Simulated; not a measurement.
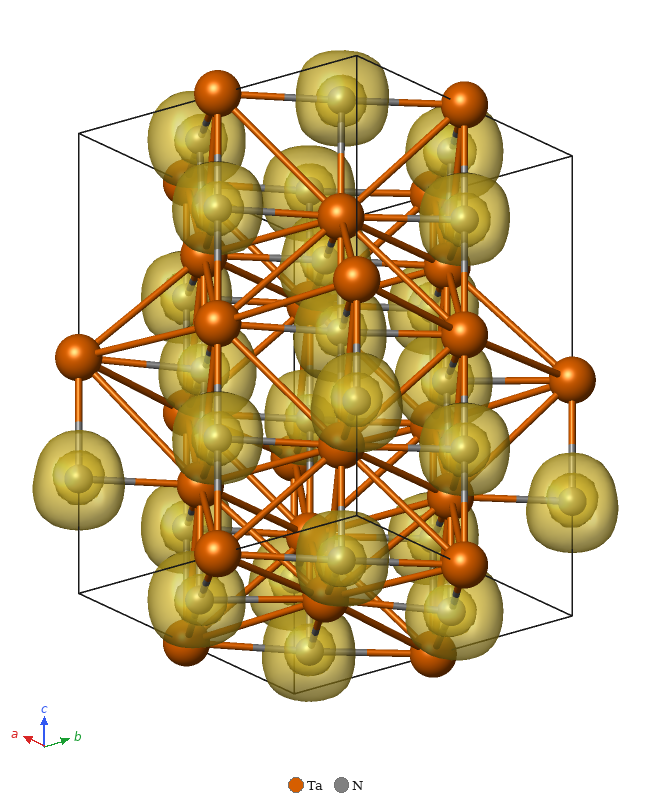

Figure. TaN. Isosurface of the ELF at 0.7 (yellow), seen at an oblique angle. Only the valence region is drawn (cores and ρ < 0.01 e/Å³ removed). Sticks mark near contacts.

Space group I4mm; a generated structure, not necessarily the stable one.

These are results of an electronic-structure code, DFT PBEsol, scalar-relativistic, plane waves, PAW, not measurements.

Input file:

```
crystal:
  lattice:
    - [0.0, 4.41, 4.41]
    - [4.41, 0.0, 4.41]
    - [4.41, 4.41, 0.0]
  atoms:
    - { symbol: Ta, position: [0.0, 0.0, 0.5] }
    - { symbol: Ta, position: [0.0, 0.5, 0.0] }
    - { symbol: Ta, position: [0.0, 0.5, 0.5] }
    - { symbol: Ta, position: [0.5, 0.0, 0.0] }
    - { symbol: Ta, position: [0.5, 0.0, 0.5] }
    - { symbol: Ta, position: [0.5, 0.5, 0.0] }
    - { symbol: Ta, position: [0.5, 0.5, 0.5] }
    - { symbol: "N", position: [0.25, 0.25, 0.25] }
    - { symbol: "N", position: [0.25, 0.25, 0.75] }
    - { symbol: "N", position: [0.25, 0.75, 0.25] }
    - { symbol: "N", position: [0.75, 0.25, 0.25] }
    - { symbol: "N", position: [0.75, 0.25, 0.75] }
    - { symbol: "N", position: [0.75, 0.75, 0.25] }
    - { symbol: "N", position: [0.75, 0.75, 0.75] }
scf:
  occupations: { method: gaussian, width: 0.2 }
output:
  forces: true
  stress: true
  eigenvalues: true
  write_density: true
  write_potential: true
  elf: true
  volumetric_format: npy
kpoints:
  mp_grid: { grid: [12, 12, 12] }
hamiltonian:
  xc: pbesol
relax:
  f_tol: 0.003
  max_steps: 60
  cell: { stress_tol: 0.05 }
```

Run with:

```sh
dft run input.yaml --threads 8 --pin off --max-ram 24576MiB --backend cpu --events-out ev --progress --plain --runs-dir out
```

Below, planes, directions and counts refer to the conventional cell (a = 6.11 Å, b = 6.11 Å, c = 8.57 Å, α = 90.00°, β = 90.00°, γ = 90.00°).

The fields are those of the run's last geometry, not of the input's.

### Where are the electrons localised?

The surface consists of 14 regions wrapped around N (the valence shell of each), counted in one cell of 28 atoms. Regions shared between cells count once. Profiles from the grid: Ta–N (2.13 Å): the ELF peaks at about 0.80 in the valence shell of N, 0.6 Å from its nucleus, and drops to about 0.20 between the two atoms; no localised pair shows between them. Ta–Ta (2.98 Å): the ELF is about 0.35 at the midpoint.

Timing: the PBEsol cell relaxation behind this (14 atoms in its input) took 2.8 min (wall time) on 8 threads of Intel Xeon 6975P-C (Granite Rapids), with a peak memory of 2 GiB. The host was shared with other jobs. The program was a development build.
